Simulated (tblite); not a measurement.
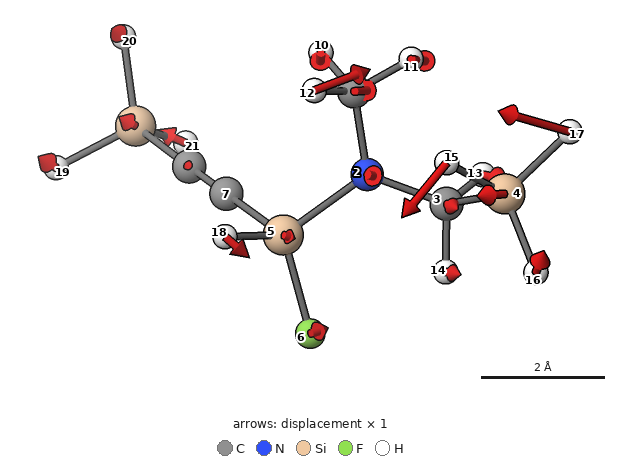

A relaxation of C4H12FNSi3. The starting structure is drawn; red arrows show the displacements, at their true length. The two geometries are superimposed by the best rigid fit.

A ball-and-stick model, seen from a free direction.

Theory: GFN2-xTB geometry optimisation, gas phase in tblite 0.8.0. 

Which element moves most?

Hydrogen: up to 1.57 Å, against 0.81 Å for carbon.

What did the optimiser do to the structure, and how much energy did it gain?

The largest move after the best rigid fit is that of an H atom, 1.57 Å. Largest moves by element: H 1.57 Å, C 0.81 Å, Si 0.71 Å, N 0.51 Å, F 0.44 Å. Among the contacts that change: F–Si 1.701 → 1.614 Å, C–N 1.390 → 1.451 Å, C–H 1.128 → 1.091 Å, C–Si 1.880 → 1.914 Å. Among the angles between lasting bonds that change: N–C–H 116.9° → 107.9°, N–Si–H 110.3° → 119.2°, N–C–Si 108.5° → 115.8°. Among other motions, groups turn about C–Si by about 35°. The energy falls by 14.4 kcal/mol in 215 geometry steps.

Timing: the GFN2-xTB geometry optimisation behind this (21 atoms in its input) needed 4 s of wall time on one thread of Arm Neoverse N1, with a peak memory of 0.18 GiB. The host was shared with other jobs.
